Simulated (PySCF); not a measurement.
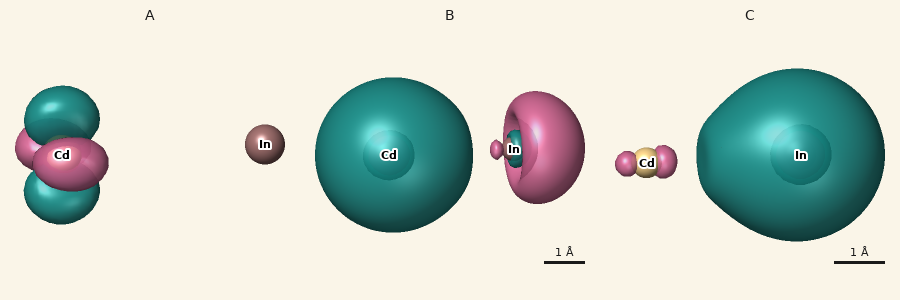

The picture shows: CdIn (charge +1). Three frontier orbitals, each drawn at the value that holds 80 % of its norm (teal and pink are the two phases), in no order; of a degenerate pair one member is drawn.

Core potentials replace the inner electrons of Cd and In.

The calculation used PySCF 2.14.0, PBE0/def2-SVP, non-relativistic Hamiltonian with scalar-relativistic core potentials where named, at a bond length of 3.237 Å.

**Name the orbitals and rank them from lowest to highest energy.**

Orbital A: δ, occupied, −18.91 eV; almost wholly on Cd.
Orbital C: σ, occupied, −14.94 eV; mainly on In (90 %).
Orbital B: σ, occupied, −11.16 eV; mainly on Cd (80 %).
